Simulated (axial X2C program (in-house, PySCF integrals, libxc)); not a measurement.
**Run report: HsO, relativistic diatomic calculation**

System: HsO, single determinant with Ω = 2.
Method: HF, two-component X2C with atomic mean-field Coulomb and Gaunt terms, Hs dyall-cv3z, O dyall-av3z (cores contracted) (axial X2C program (in-house, PySCF integrals, libxc)).

Results in brief:

```tsv
quantity	value
outcome	converged
hardware	1 thread of Arm Neoverse V2, 24 GiB of memory available, shared host
wall time	14 s
```

Remarks:

Hartree–Fock lacks correlation, so it usually binds too weakly. To bear in mind: curve is not smooth near the minimum; 5 of the 10 points asked for were kept.

The input:
```
{"zs": [108, 8], "q": 0, "bas": ["dyall-cv3z", "dyall-av3z"], "levels": ["PBE0", "HF", "r2SCAN0"], "cc": true, "r0": 1.82, "thr": -2.0, "nmax": 90, "npts": 10, "nst": 2, "ntry": 6}
```

The line is the task of a batch: nuclear charges, charge, bases, the levels to run, a first guess of the distance and further settings. This report covers HF with spin-orbit coupling. The log is that of the reference distance 1.713 Å.

Launched within a batch (the task file carries these settings):
```bash
python <driver script> task.json out
```

The program's output:
```
two-component X2C + atomic mean field  HF
basis functions 275  fitting functions 1224  grid points 5074
iter        total energy     max residual
   1     -42837.738131812     1.79e+00
   2     -42837.796508139     1.56e-02
   3     -42837.797727034     1.41e-02
   4     -42837.801177014     4.35e-03
   5     -42837.801942792     2.94e-03
   6     -42837.802342613     3.05e-03
   7     -42837.802840306     2.60e-03
   8     -42837.803209506     2.08e-03
   9     -42837.803428663     1.58e-03
  10     -42837.803519312     1.41e-03
  11     -42837.803601785     1.23e-03
  12     -42837.803740829     9.17e-04
  13     -42837.803873785     5.43e-04
  14     -42837.803926006     2.27e-04
  15     -42837.803935297     1.01e-04
  16     -42837.803936726     5.00e-05
  17     -42837.803937027     2.98e-05
  18     -42837.803937142     2.17e-05
  19     -42837.803937207     1.92e-05
  20     -42837.803937225     1.29e-05
  21     -42837.803937238     7.46e-06
  22     -42837.803937242     2.77e-06
  23     -42837.803937243     1.53e-06
converged
one-electron -58190.88416976  Coulomb 15803.82472331  exact exchange -663.06708387  xc functional 0.00000000  nuclear repulsion 266.90549342  atomic mean-field constant -54.58290035
correlated 14  virtual 330  natural virtual 90  E(MP2) -0.484049801  MP2 remainder -0.040627560
iter   CCSD correlation   residual
   1     -0.401267373   2.64e-01
   2     -0.424692046   1.69e-01
   3     -0.431664797   5.16e-02
   4     -0.433153465   2.85e-02
   5     -0.434044174   1.86e-02
   6     -0.434542127   1.23e-02
   7     -0.434827071   7.57e-03
   8     -0.435046945   3.43e-03
   9     -0.435067822   1.69e-03
  10     -0.435061409   8.31e-04
  11     -0.435078774   3.79e-04
  12     -0.435070736   1.98e-04
  13     -0.435075752   1.16e-04
  14     -0.435072318   7.07e-05
  15     -0.435071843   4.04e-05
  16     -0.435071658   2.24e-05
  17     -0.435071221   1.44e-05
  18     -0.435071176   9.83e-06
  19     -0.435070998   6.86e-06
  20     -0.435070796   4.08e-06
  21     -0.435070774   2.38e-06
  22     -0.435070656   1.59e-06
  23     -0.435070635   1.06e-06
  24     -0.435070606   5.97e-07
  25     -0.435070605   3.41e-07
(T) -0.02506446246082311  T1 0.0780  D1 0.2491  max T2 0.047
```

The points of the curve:

| R (Å) | E (hartree) | dipole (D; origin at the first atom, positive when the second is positive) | highest filled (eV) | lowest empty (eV) |
| --- | --- | --- | --- | --- |
| 1.662 | −42837.802402 | −2.65 | −9.33 | −0.02 |
| 1.713 | −42837.803937 | −3.08 | −9.30 | −0.16 |
| 1.773 | −42837.799394 | −3.54 | −9.28 | −0.31 |
| 1.833 | −42837.790144 | −3.91 | −9.27 | −0.46 |
| 1.910 | −42837.775938 | −3.64 | −9.04 | −0.62 |

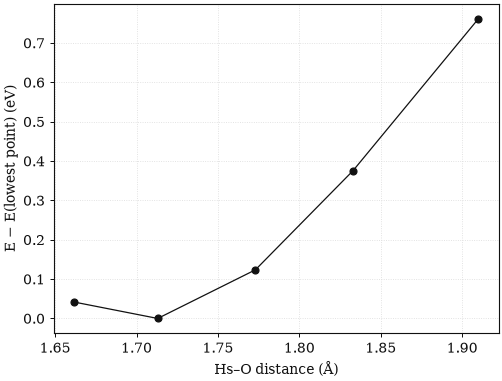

*Energy at 5 bond lengths, for one set of occupations held fixed; the line joins the points.*

The lowest point is at 1.71 Å; the points are too few or too rough near it for spectroscopic constants. The lowest point lies 2.23 eV below Hs + O.

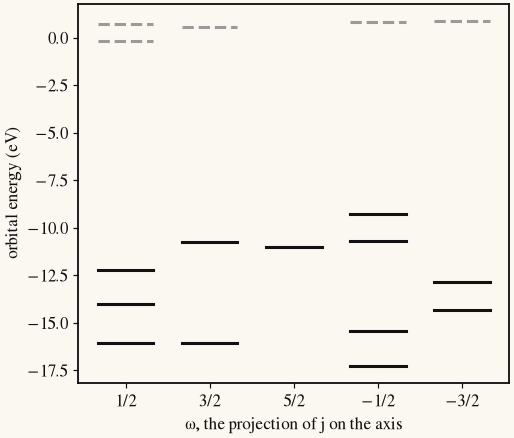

*Orbital energies near the frontier at 1.71 Å, filled (solid) and empty (dashed).*

The highest filled spinor (−1/2; 55 % Hs s, 18 % Hs p) lies at −9.30 eV, the lowest empty one (1/2; 60 % Hs p, 24 % Hs d) at −0.16 eV.
